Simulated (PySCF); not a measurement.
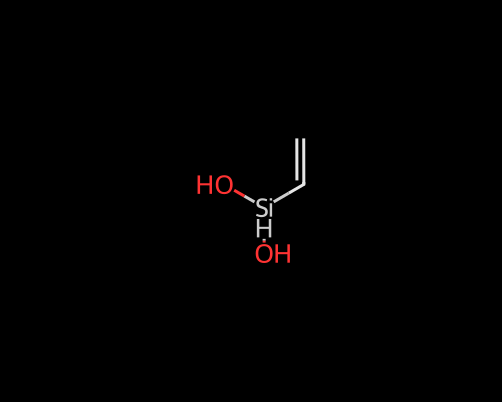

(Drawn from a calculation with PySCF.)

Skeletal drawing of a molecule.

Write the SMILES.

Answer. C=C[SiH](O)O

What is the molecular formula?

Answer. C2H6O2Si.

An optimisation with PBE0-D3(BJ)/def2-SVP gave a structure of which point group?

Answer. C1. Other conformers may differ.

Timing: the PBE0-D3(BJ)/def2-SVP geometry optimisation behind this (11 atoms in its input) took 51 s of wall time on one thread (processor not recorded).
